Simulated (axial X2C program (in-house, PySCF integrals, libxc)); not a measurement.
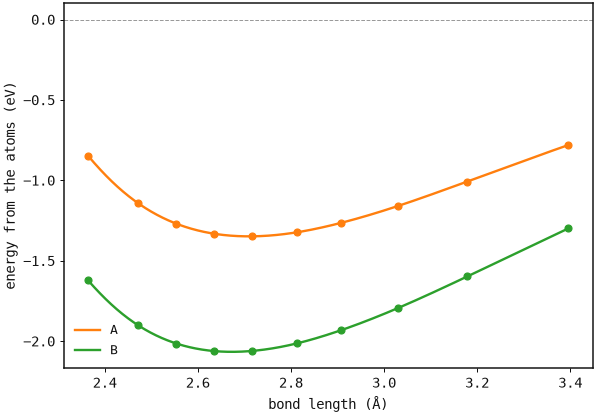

Energy from the atoms of AtMg without and with spin-orbit coupling, each for the lowest determinant of its search; each curve counts from its own atoms. Two-component run: Diatomic molecule, all-electron two-component X2C with atomic mean field, collinear spin, one determinant with the occupation by ω held, energies from the lowest atomic determinants, closed shells restricted. Computed with an in-house axial X2C program; basis dyall-v3z; with the Gaunt term; method PBE0; Ω = 1/2. The other run uses one-electron spin-free X2C with complex orbitals, without the two-electron relativistic terms, so the difference isn't spin-orbit coupling alone; electrons beyond closed shells σ↑. Splines pass through the computed points, which are marked.

The curves are spin-free and two-component. Which is which?

A: two-component (−0.85 eV at 2.36 Å); B: spin-free (−1.62 eV at 2.36 Å).

Caveats, for all or some of the runs: functional without a current term on a determinant with orbital currents, of the molecule or an atom.

Run times: of two timed runs behind this (inputs of 2 atoms), the shorter took 10 s of wall time and the longer 15 s, on one thread (processor not recorded).
